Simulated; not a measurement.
# Layer-resolved density of states of honeycomb ZnO under Hf₂CO₂ MXene

The density of states of honeycomb ZnO under Hf₂CO₂ MXene, projected onto the atoms of each layer (PBE-D3(BJ), 18 × 18 k-points in the plane). Symbols along the top name the layers, the dashed line is the valence edge. The brightest or darkest 1 % of values share one colour.

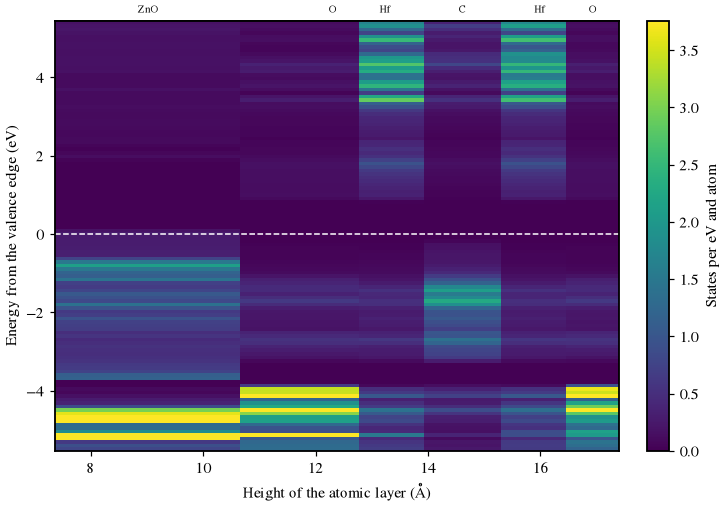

On this mesh of k-points the gap is 0.70 eV, and no layer has states in it. In the top 1 eV of the valence band the ZnO layer at 9.0 Å has the most states per atom (0.76 per eV), in the lowest 1 eV of the conduction band the Hf layers at 13.2 and 16.0 Å (0.35). Spin–orbit coupling is left out. Both sheets share one cell in the plane, so at least one of them is strained.

Unless a measurement is named, the values are calculated.

Run time: 90 s on 2 threads of Intel Xeon at 2.50GHz (Skylake/Cascade Lake), shared host (SCF, bands and DOS, PBE-D3(BJ), Hf2ZnCO3, 7 atoms, k-mesh 18×18×1, cutoff 420 eV).
